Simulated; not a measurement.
## Electronic structure of CHS2Sn (doublet) in real space

Input file:

```
crystal:
  periodic: [false, false, false]
  atoms:
    - {symbol: C, position_ang: [1.256532, 1.086896, 1.964373]}
    - {symbol: S, position_ang: [1.346684, 2.785735, 1.533218]}
    - {symbol: S, position_ang: [0.205651, -0.006829, 1.081487]}
    - {symbol: Sn, position_ang: [-0.940852, 1.925642, 2.329715]}
    - {symbol: H, position_ang: [1.961020, 0.679746, 2.701884]}
basis:
  gaussian: {orbitals: def2-TZVPD}
output: {forces: true, orbitals: {seedname: orbitals}}
magnetization: {spin_polarized: true, initial_magnetization: 1}
hamiltonian: {xc: {name: PBE0}}
```

Command:

```sh
dft run input.yaml --threads 1 --pin off --max-ram 2610MiB --events-out events.jsonl --progress --plain --runs-dir runs
```

Geometry: r2SCAN-D4/def2-SVP; core potentials replace the inner electrons of Sn.

Method: isolated molecule in a Gaussian basis; Kohn-Sham density functional theory, functional PBE0.

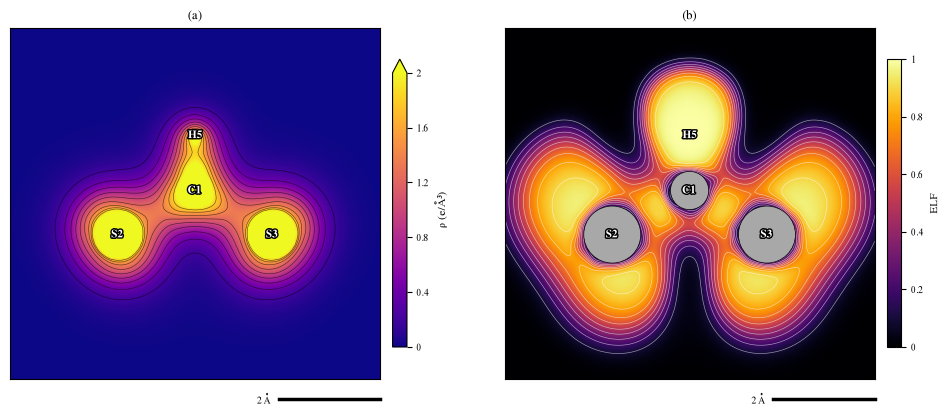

Figure 1. (a) electron density; (b) ELF on the plane of atoms S2, C1 and S3. Grey discs cover the atomic cores in the ELF map.

Describe what can be read from this map.

Answer.
- Atoms in the plane: C, S and H.
- C–S (1.76 Å): ρ is about 1.3 e/Å³ halfway; the ELF peaks at about 0.90 between the atoms: a covalent bond.
- C–H (1.10 Å): ρ is about 2 e/Å³ halfway; the ELF climbs to about 1 towards the hydrogen, as it does in any bond to H (a covalent bond by its length).
- The ELF also peaks beside S3 and S2, away from the bonds: non-bonding electrons, paired or unpaired.

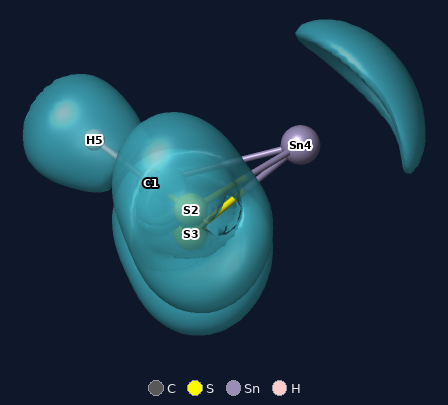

Figure 2. Isosurface of the ELF at 0.8 (cyan), seen from one side. Only the valence region is drawn (cores and ρ < 0.01 e/Å³ removed).

What do the ELF domains correspond to?

Answer. At this value the surface marks out two regions between bonded C–S atoms (shared pairs), one region around a hydrogen nucleus, one lobe on Sn, pointing away from the bonds (non-bonding electrons) and two regions wrapped around S (the valence shell of each). Profiles from the grid: C–Sn (2.38 Å): the ELF peaks at about 0.75 in the valence shell of C, 0.7 Å from its nucleus, and drops to about 0.15 between the two atoms.

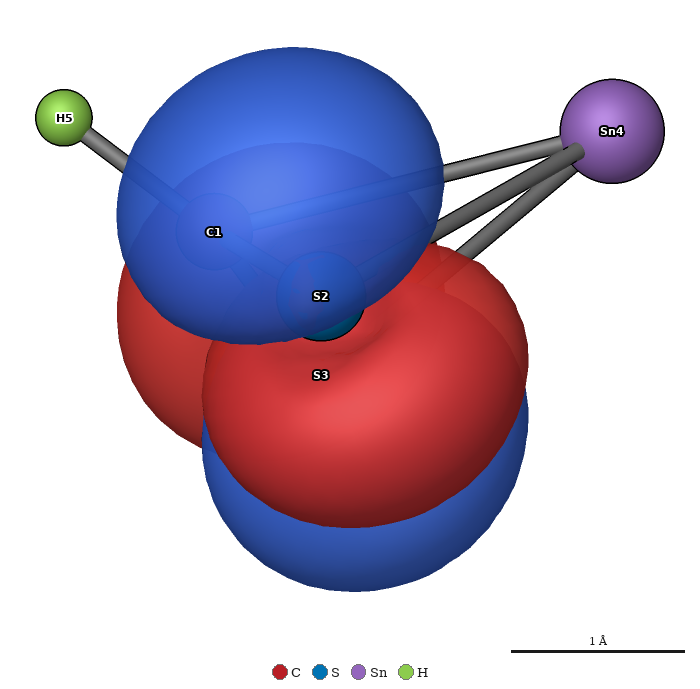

Figure 3. The HOMO−1 (α) at ±0.15 Å⁻³ᐟ² (blue and red are the two phases), seen from one side.

Describe this orbital and give its energy.

Answer. Its weight (Hirshfeld) is mainly on S2 (about 45 %) and S3 (about 45 %); largely a combination of lone pairs on S2 and S3. Its energy is −6.86 eV.

Cost: the run behind this (5 atoms in its input) took 48 s of wall time on one thread of AMD EPYC (Zen 3). The host was shared, so the time is rough. The program was a development build.
